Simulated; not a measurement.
```xyz
4
charge 0, multiplicity 1
C     1.2400    0.0000    0.0000
C    -1.2400    0.0000    0.0000
C     0.0000    0.7500    0.0000
C     0.0000   -0.7500    0.0000
```

Geometry: a fixed input geometry, not necessarily a minimum.

Describe the molecule in this file.

The molecule is C4. All atoms lie on one plane.

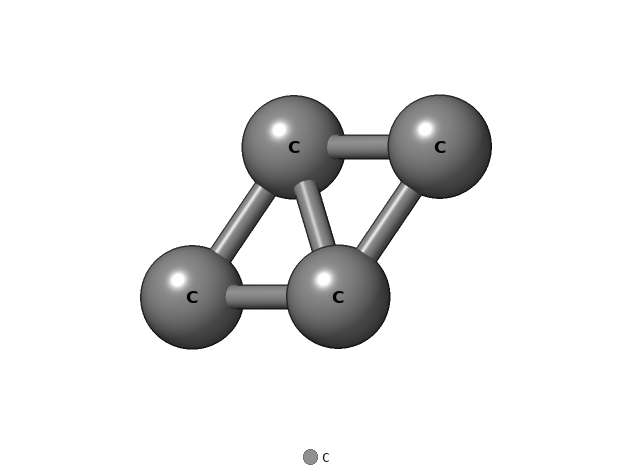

Source: calculation with the program.
